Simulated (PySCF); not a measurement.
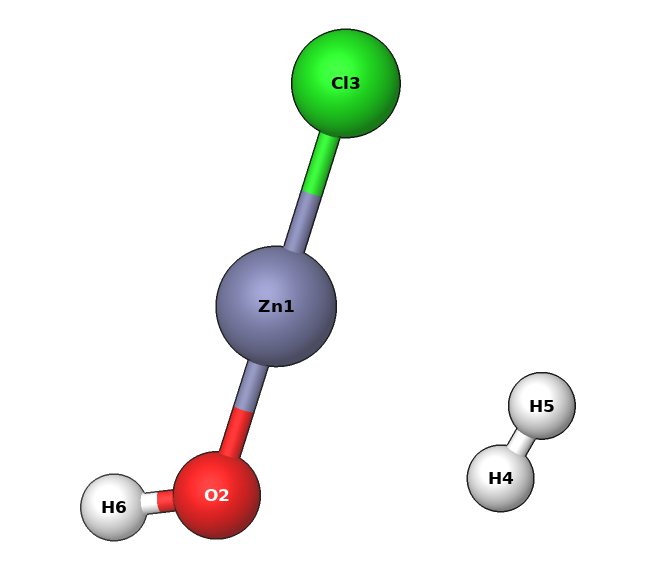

The atoms are numbered. Computed geometry: PBE0-D4/def2-TZVP optimisation. No frequency run is at hand to confirm it as a minimum.

Describe the coordination of atom 1.

Answer. Zn1 has 2 neighbours (O2 at 1.77, Cl3 at 2.09 Å); the arrangement is linear.

What is the geometry at O2?

Answer. O2 has 2 neighbours (Zn1 at 1.77, H6 at 0.96 Å); the arrangement is bent.

Cost: the PBE0-D4/def2-TZVP run behind this (6 atoms in its input) took 3.1 min of wall time on 4 threads of Arm Neoverse V1. The host was shared with other jobs.
